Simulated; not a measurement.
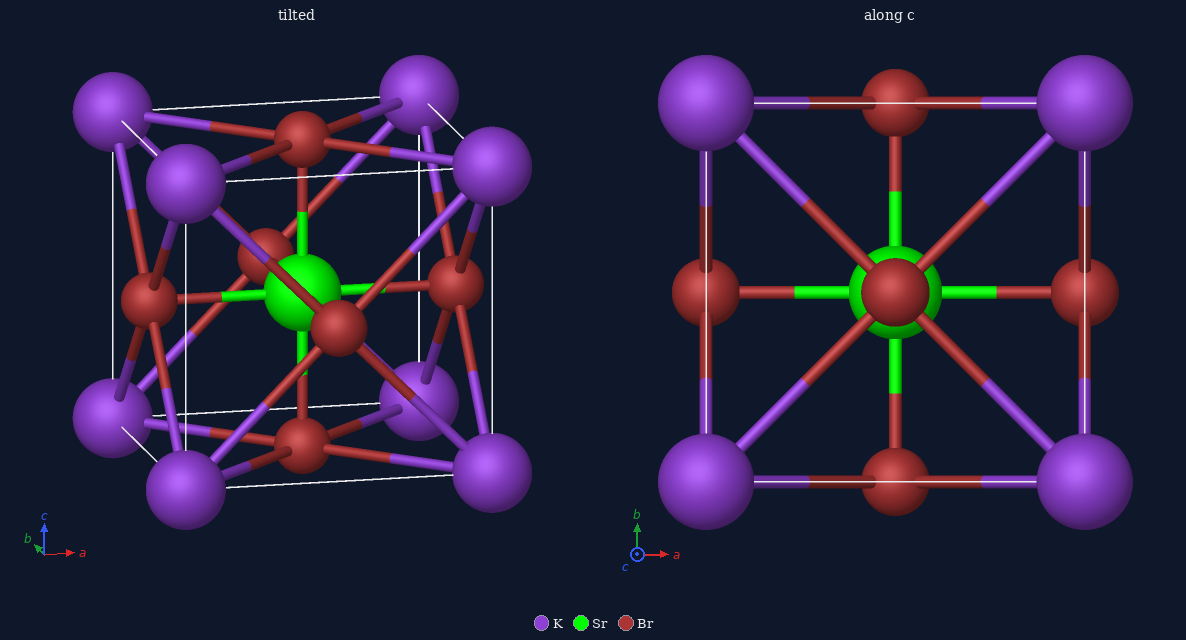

The crystal in a ball-and-stick representation, seen slightly off an axis and along the c axis. The conventional unit cell is outlined; an atom on or near a face, edge or corner is repeated at each equivalent position.

KSrBr$_{3}$, cubic perovskite, space group Pm-3m (No. 221), a = 5.879 Å, b = 5.879 Å, c = 5.879 Å, α = 90.00°, β = 90.00°, γ = 90.00°. The cell started as a structure type filled with these elements by a generator (whether the compound takes this form wasn't checked). The cell was then strained or its atoms displaced on purpose. The program was used for an electronic-structure calculation on it.

This one geometry was computed with an electronic-structure code (DFT, plane waves, PAW) at three levels of theory: HSE06, PBE and r2SCAN. It was relaxed with r2SCAN and then strained.

Q: How does the band gap change with the level of theory?

A: PBE: a gap of 3.79 eV, indirect; r2SCAN: a gap of 4.47 eV, indirect; HSE06: a gap of 4.90 eV, indirect.

Q: Collect the results in a table.

A:
| level | cutoff (eV) | k-mesh of the run's cell | gap (eV) | pressure (GPa) |
| --- | --- | --- | --- | --- |
| HSE06 | 420 | 4×4×4 | 4.90 | 0.8 |
| PBE | 420 | 4×4×4 | 3.79 | 1.0 |
| r2SCAN | 500 | 4×4×4 | 4.47 | 0.6 |

Gaps are taken on the k-mesh, the band path or extra points of each run.

Wall-clock times with 5 atoms in the input: PBE single point, 1.4 s; r2SCAN single point, 3.7 s; HSE06 single point, 78 s. They ran on 2 threads of Intel Xeon 6975P-C (Granite Rapids). Launch command: `dft run input.yaml --threads 2 --pin off --max-ram 2211MiB --backend cpu --events-out ev --progress --plain --runs-dir out`. This isn't a like-for-like benchmark. The hosts were shared with other jobs. The program was a development build.
